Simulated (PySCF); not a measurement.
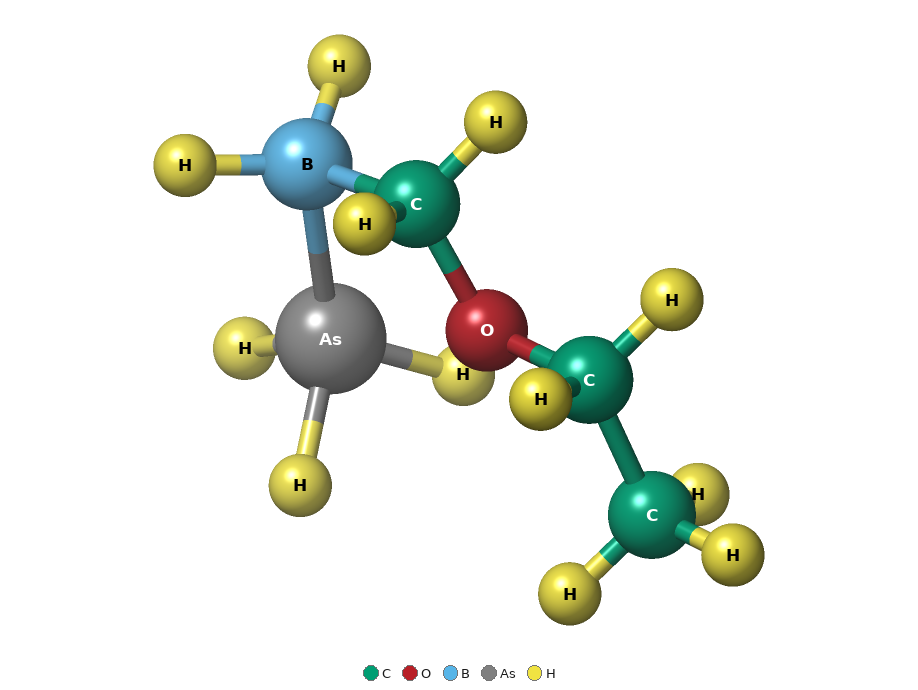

The computed structure is the end point of a GFN2-xTB optimisation. No frequency run is at hand to confirm it as a minimum. Level of theory: PBE0/def2-SVPD, gas phase (PySCF 2.14.0). Excitations: vertical, linear response.

Predict the main results.

The species is C₃H₁₂AsBO (`CCOC[BH2-][AsH3+]`).
- dipole moment: 2.81 D
- HOMO energy (Kohn–Sham orbital): −7.34 eV
- LUMO energy (Kohn–Sham orbital): −0.02 eV
- HOMO–LUMO gap: 7.32 eV
- mean static polarisability: 91.9 bohr³
- lowest vertical singlet excitation: 6.24 eV
- its oscillator strength: 0.004
- brightest of the 8 lowest singlets: 7.57 eV
- its oscillator strength: 0.10

The geometry is semi-empirical. Around As, B such bond lengths and angles can be off by a tenth of an ångström or more and by several degrees, and values that hang on the shape move with them.

The TDDFT PBE0/def2-SVPD run behind this (18 atoms in its input) took 95 s on one thread of Arm Neoverse N1, with a peak memory of 0.92 GiB. The host was shared with other jobs, which can slow a run.
